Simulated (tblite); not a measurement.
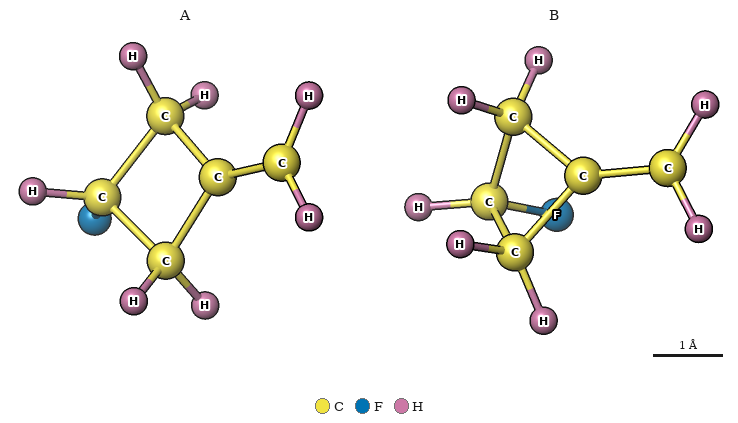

Two geometries of C$_{5}$H$_{7}$F, drawn at one scale. One is the start of a relaxation, the other its converged end. The picture is a ball-and-stick view, seen at a tilt.

All numbers below come from tblite 0.8.0, GFN2-xTB geometry optimisation, gas phase. 

> Which one is relaxed?

Structure A is the relaxed one. The F atom moves most after the best rigid fit: 1.38 Å. Largest moves by element: F 1.38 Å, H 1.07 Å, C 0.50 Å. Near-neighbour distances that change, for instance: C–H 1.130 → 1.088 Å, C–C 1.481 → 1.507 Å, C–C 1.340 → 1.315 Å, C–H 1.106 → 1.088 Å. Among the angles between lasting bonds that change: F–C–H 119.0° → 106.5°, C–C–H 108.2° → 116.7°, H–C–H 116.7° → 109.1°. Groups turn about C–C by about 50°, C–C by about 50°, C–C by about 45°. Over 57 geometry steps the energy falls by 0.854 eV.

Cost: the GFN2-xTB geometry optimisation behind this (13 atoms in its input) needed 0.39 s (wall time) on one thread of Arm Neoverse N1, with a peak memory of 0.18 GiB. The host was shared with other jobs, which can slow a run.
